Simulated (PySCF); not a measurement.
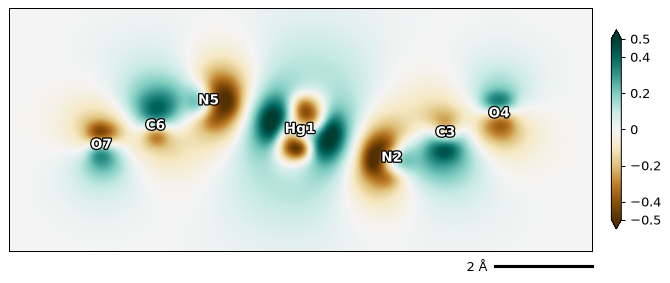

Figure 1: C2HgN2O2 (Hg(NCO)2). The LUMO on the molecular plane (values in Å⁻³ᐟ²; the overall sign is arbitrary).

Core potentials replace the inner electrons of Hg.

Method: PySCF 2.14.0, RKS r2SCAN, Hg def2-SVP with ECP60, N def2-SVP, C def2-SVP, O def2-SVP; non-relativistic Hamiltonian with scalar-relativistic core potentials where named; density fitting.

Input

```
mol = gto.M(atom='''
Hg     0.00000     0.00000    -0.00000
N     -0.02083    -0.59544     1.87857
C     -0.00290    -0.08286     2.97969
O      0.01073     0.30675     4.08774
N      0.02083     0.59544    -1.87857
C      0.00290     0.08286    -2.97969
O     -0.01073    -0.30675    -4.08774''',
    basis={'Hg': 'def2-SVP', 'N': 'def2-SVP', 'C': 'def2-SVP', 'O': 'def2-SVP'},
    ecp={'Hg': 'def2-SVP'},
    charge=0, spin=0)
mf = dft.RKS(mol, xc='R2SCAN')
mf.grids.atom_grid = (75, 302)  # f atoms: at least (60, 302), unpruned
mf = mf.density_fit()  # Hg def2-universal-JKFIT, N def2-universal-JKFIT, C def2-universal-JKFIT, O def2-universal-JKFIT
mf.conv_tol = 1e-09; mf.max_cycle = 55
mf.kernel(dm0)
```

Run with:

```sh
OMP_NUM_THREADS=2 python run.py
```

### Describe this orbital and give its energy.

It lies mainly on Hg1 (about 50 %), N2 (about 15 %), N5 (about 15 %), C3 (about 10 %) and C6 (about 10 %); it is gerade (even under inversion). Its energy is −2.54 eV.

Cost: the PySCF run behind this (7 atoms in its input) needed 22 s (wall time) on 2 threads of Arm Neoverse V2. The host was shared with other jobs, which can slow a run.
